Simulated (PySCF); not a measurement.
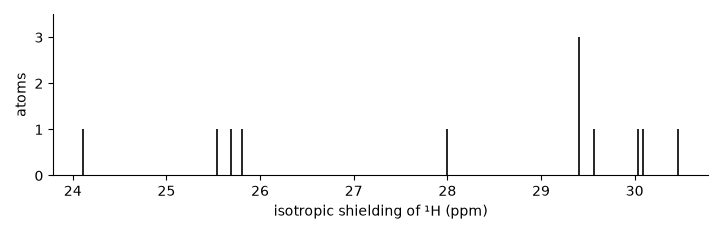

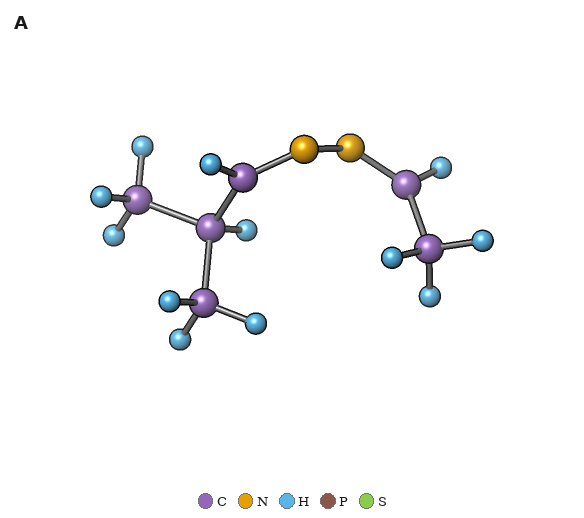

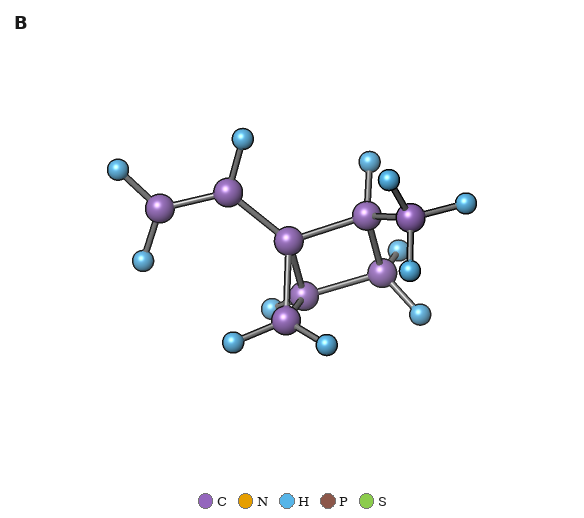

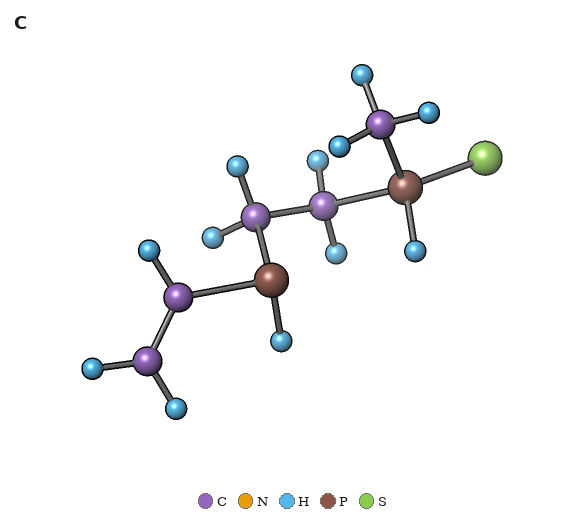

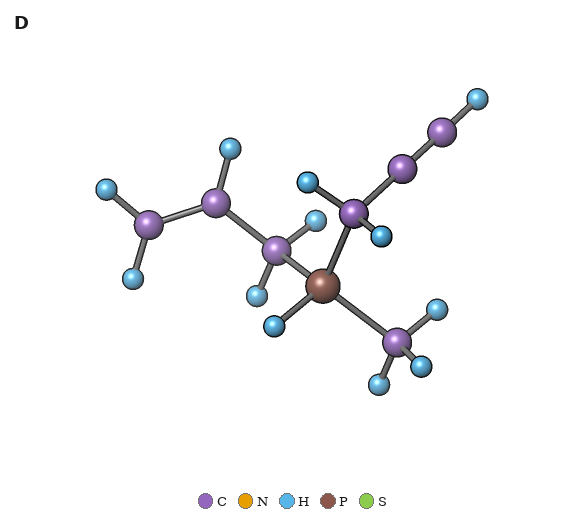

The sticks are computed shieldings of one of the molecules, for one fixed geometry (GFN2-xTB) with near-equal lines merged to their mean. Low shielding means a high chemical shift. Method: GIAO PBE0/pcSseg-1 NMR shielding, non-relativistic, gas phase (PySCF 2.14.0).

Match the spectrum to a structure.

C, `C=CPCC[P@H](C)=S`. Its 12 H atoms give lines at 24.11, 25.54, 25.69, 25.80, 27.99, 29.41 (3 atoms), 29.56, 30.03, 30.09, 30.46 ppm.

The geometry is semi-empirical. Around P such bond lengths and angles can be off by a tenth of an ångström or more and by several degrees, and values that hang on the shape move with them.

Timing: 4 timed runs behind this (PBE0/pcSseg-1 NMR shielding; inputs of 20 atoms) took 95 s to 2.3 min of wall time each, on one thread (processor not recorded).
